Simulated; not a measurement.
# C2H6FNSi: molecular dynamics, part 2 of 2

The plan is to follow the molecule's vibrations and see whether its bonds hold. The start is relaxed first. Runs: 40 steps of 2 fs at constant energy, with velocities drawn for 1000 K; 150 steps of 1 fs at constant energy (fourth-order Milne integrator), with velocities drawn for 700 K. SMILES of the start: N=C(F)C[SiH3].

RKS r2SCAN-D4/STO-3G. Earlier steps stand in the parts before.

### Step 8. The trajectory

One step in 8; energies are changes from step 0:

```
time (fs)  T (K)  potential energy change (meV/atom)  total energy change (meV/atom)
      0.0    700                                 0.0                            0.00
      8.0    287                                43.5                           -0.13
     16.0    364                                35.6                            0.07
     24.0    421                                29.6                            0.11
     32.0    383                                33.7                            0.20
     40.0    292                                43.5                            0.41
     48.0    299                                42.3                           -0.12
     56.0    375                                34.4                            0.10
     64.0    307                                41.6                            0.05
     72.0    309                                41.3                           -0.04
     80.0    375                                34.4                            0.07
     88.0    437                                27.5                           -0.33
     96.0    244                                48.0                           -0.20
    104.0    475                                23.6                           -0.16
    112.0    366                                35.3                           -0.01
    120.0    243                                48.3                           -0.01
    128.0    308                                41.7                            0.21
    136.0    320                                40.2                            0.04
    144.0    248                                47.7                           -0.09
    150.0    281                                44.2                           -0.11
```

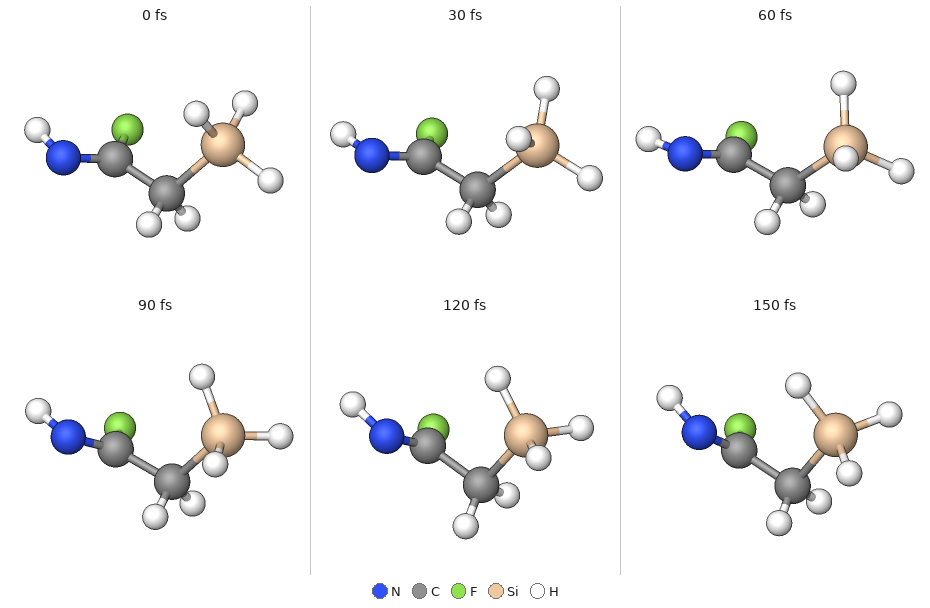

The system at six times, viewed from a chosen angle. Sticks join atoms within a bonding distance in each frame.

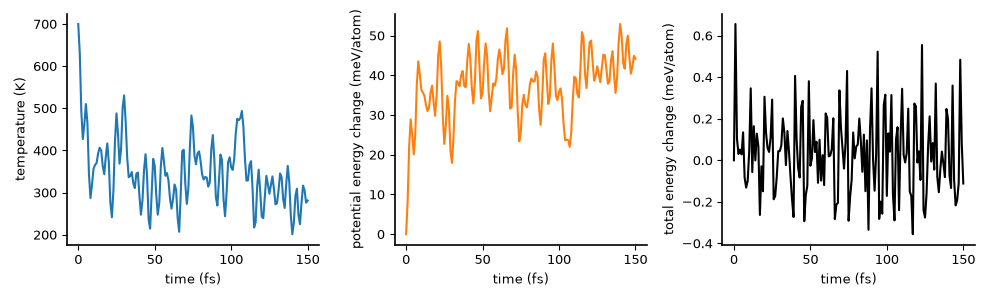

Traces against time; each panel has its own scale.

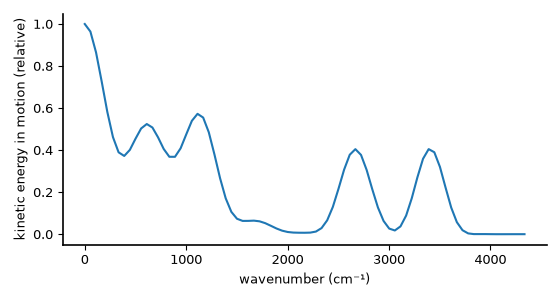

Power spectrum of the mass-weighted velocities; a run of 150 fs resolves no finer than about 440 cm⁻¹.

### Step 9. Frames from the trajectory

Extended XYZ, with forces in eV/Å:

```xyz
11
time_fs=19.0 T=417 dE=0.3278
N     1.248    0.100    1.923   -0.037   -0.869   -1.258
C     0.099   -0.030    1.266   -0.346    1.548    1.382
F    -1.037    0.590    1.861    0.866   -1.020   -1.247
C    -0.109   -0.734   -0.073   -0.255    0.168   -0.070
Si   -0.185    0.335   -1.664   -1.363   -0.221    0.630
H     0.924    0.630    2.776    0.013    0.548    0.870
H     0.627   -1.538   -0.170    0.196   -0.086    0.096
H    -1.101   -1.203    0.028    0.004   -0.137   -0.349
H    -1.048    1.445   -1.286    0.023   -0.170   -0.277
H     1.021    0.941   -2.177    0.242   -0.447    0.022
H    -0.911   -0.552   -2.602    0.656    0.685    0.200
11
time_fs=38.0 T=345 dE=0.4110
N     1.274    0.091    1.915    0.106   -1.052   -2.981
C     0.090    0.078    1.315    0.614   -0.574   -0.071
F    -1.066    0.498    1.898   -0.603    0.588    0.280
C    -0.142   -0.643   -0.051   -0.243    0.209    0.308
Si   -0.195    0.324   -1.701    1.265   -0.280    0.284
H     1.192    0.585    2.807   -0.646    1.077    2.077
H     0.723   -1.302   -0.130    0.157   -0.365   -0.198
H    -1.039   -1.280    0.056    0.082    0.133    0.058
H    -0.684    1.682   -1.668    0.217    0.101    0.305
H     1.185    0.161   -2.149   -0.254    0.722    0.032
H    -0.920   -0.325   -2.738   -0.697   -0.559   -0.095
11
time_fs=56.0 T=375 dE=0.3787
N     1.295    0.120    1.842   -1.134   -0.816   -2.621
C     0.062    0.090    1.314    1.356   -0.134    0.187
F    -1.106    0.461    1.933    0.169    0.234    0.250
C    -0.145   -0.581   -0.038   -0.860   -0.661   -0.314
Si   -0.153    0.302   -1.703   -0.319    0.372    0.460
H     1.159    0.461    2.794   -0.264    1.179    2.536
H     0.622   -1.348   -0.069    0.292   -0.522   -0.160
H    -1.132   -1.100   -0.008    0.548    0.149    0.242
H    -0.333    1.716   -1.510   -0.283    0.186   -0.072
H     1.093    0.157   -2.404    0.100   -0.315   -0.200
H    -1.297   -0.313   -2.362    0.395    0.327   -0.308
11
time_fs=75.0 T=456 dE=0.2809
N     1.276    0.204    1.813   -0.937   -0.695   -2.282
C     0.057    0.051    1.271    0.820   -0.102    1.086
F    -1.091    0.451    1.977    0.847   -0.230   -1.035
C    -0.189   -0.701   -0.048   -1.609    0.699   -0.409
Si   -0.124    0.323   -1.686    0.454    0.180    0.036
H     1.039    0.741    2.667   -0.093    0.887    1.883
H     0.472   -1.558   -0.149    0.428   -0.334    0.268
H    -1.236   -1.081    0.048    0.635   -0.007   -0.266
H    -0.085    1.762   -1.426   -0.025   -0.443    0.041
H     1.019   -0.018   -2.556   -0.480    0.040    0.660
H    -1.328    0.025   -2.428   -0.040    0.004    0.018
11
time_fs=94.0 T=378 dE=0.3808
N     1.247    0.314    1.716    0.251   -1.314   -1.259
C     0.033   -0.022    1.284    1.905    0.325   -1.129
F    -1.042    0.433    1.931   -2.257    0.331    1.044
C    -0.284   -0.750   -0.063   -0.464    0.113    0.751
Si   -0.100    0.337   -1.616   -1.536    0.043    0.066
H     1.075    0.790    2.644   -0.291    0.531    0.574
H     0.479   -1.512   -0.202    0.290   -0.517    0.204
H    -1.258   -1.278    0.080    0.476    0.478   -0.350
H     0.131    1.696   -1.208    0.376    0.146   -0.065
H     0.947   -0.315   -2.305    0.893    0.092   -0.549
H    -1.245    0.376   -2.549    0.355   -0.228    0.713
11
time_fs=112.0 T=366 dE=0.3883
N     1.284    0.313    1.559   -1.262    1.267    1.263
C     0.014    0.032    1.230    1.238   -0.279    0.335
F    -1.118    0.407    1.918    0.251    0.234    0.040
C    -0.278   -0.797   -0.039   -0.999    0.419    0.513
Si   -0.064    0.336   -1.528    0.858    0.280   -0.809
H     1.202    0.999    2.453    0.032   -1.323   -1.319
H     0.298   -1.723   -0.006    0.318   -0.119   -0.267
H    -1.356   -1.055    0.000    0.449   -0.176    0.040
H     0.425    1.649   -1.104   -0.632   -0.289    0.051
H     1.016   -0.057   -2.463   -0.955   -0.255    0.345
H    -1.415    0.379   -2.101    0.702    0.240   -0.192
11
time_fs=131.0 T=306 dE=0.4576
N     1.274    0.357    1.433   -1.341    0.698    2.547
C    -0.003    0.000    1.211    0.746    1.093    1.513
F    -1.136    0.399    1.913    0.903   -0.143    0.069
C    -0.318   -0.809    0.001   -0.386   -0.445   -1.336
Si   -0.027    0.343   -1.471   -1.681    0.513   -0.341
H     1.228    0.923    2.425    0.044   -0.902   -2.059
H     0.418   -1.613   -0.065    0.038   -0.404   -0.011
H    -1.333   -1.240    0.071    0.260    0.144   -0.175
H     0.467    1.598   -0.989    0.460    0.130    0.020
H     0.750   -0.263   -2.469    1.111   -0.506   -0.575
H    -1.240    0.683   -2.194   -0.154   -0.179    0.348
11
time_fs=150.0 T=281 dE=0.4857
N     1.202    0.402    1.470    0.845    1.152    0.988
C    -0.021   -0.042    1.230    0.823    0.822    0.519
F    -1.081    0.404    1.964   -0.993   -0.151    0.140
C    -0.325   -0.845   -0.055   -0.537    0.650    0.141
Si   -0.024    0.351   -1.497    1.243   -0.968   -1.050
H     1.194    1.181    2.309   -0.662   -2.071   -1.556
H     0.372   -1.678   -0.173    0.136   -0.214    0.246
H    -1.359   -1.232   -0.052    0.243    0.025    0.181
H     0.747    1.495   -1.003   -0.298   -0.384   -0.361
H     0.782   -0.494   -2.458   -0.774    1.159    0.677
H    -1.246    0.794   -2.135   -0.024   -0.021    0.075
```

Reading of run 2. The temperature starts at 700 K and averages 332 K in the second half, where it ranges from 201 to 494 K. About half is expected from a start at a minimum: kinetic energy passes into potential energy until both shares match. The total energy strays from its start by at most 0.66 meV/atom, 1.8 % of the mean kinetic energy, so a step of 1 fs is short enough over this time. The bonding pattern survives the run.

### Step 10. What came out

The summary covers parts 1 to 2.

| quantity | value |
| --- | --- |
| relaxation of the start | 6 moves, 0.325 eV lower |
| run 1: length | 40 steps of 2 fs |
| run 1: temperature, first and last step | 1000 and 556 K |
| run 1: temperature, second half | mean 514 K, from 325 to 679 K |
| run 1: potential energy, second half | +64 meV/atom from this run's first step |
| run 1: largest change of the total energy | 24.92 meV/atom |
| run 1: bonds formed or broken | 0 |
| run 2: length | 150 steps of 1 fs |
| run 2: temperature, first and last step | 700 and 281 K |
| run 2: temperature, second half | mean 332 K, from 201 to 494 K |
| run 2: potential energy, second half | +39 meV/atom from this run's first step |
| run 2: largest change of the total energy | 0.66 meV/atom |
| run 2: bonds formed or broken | 0 |

Mean temperatures of the second halves: 514 K, 332 K. No bond formed or broke in any run. Averages from a run of 150 fs with 11 atoms are rough. The nuclei move classically, without zero-point motion, which matters most for hydrogen. The basis is very small, so the numbers are rough.

Wall time of the runs with 11 atoms in the input: r2SCAN-D4/STO-3G relaxation, 17 s; r2SCAN-D4/STO-3G dynamics (2 runs), 76 s to 4.3 min each. They ran on one thread of Intel Xeon 6975P-C (Granite Rapids). Launch command: `dft run input.yaml --threads 1 --pin off --max-ram 2048MiB --backend cpu --events-out ev --progress --plain --runs-dir out`. Each time covers all that its run computed. The hosts were shared with other jobs. The program was a development build.
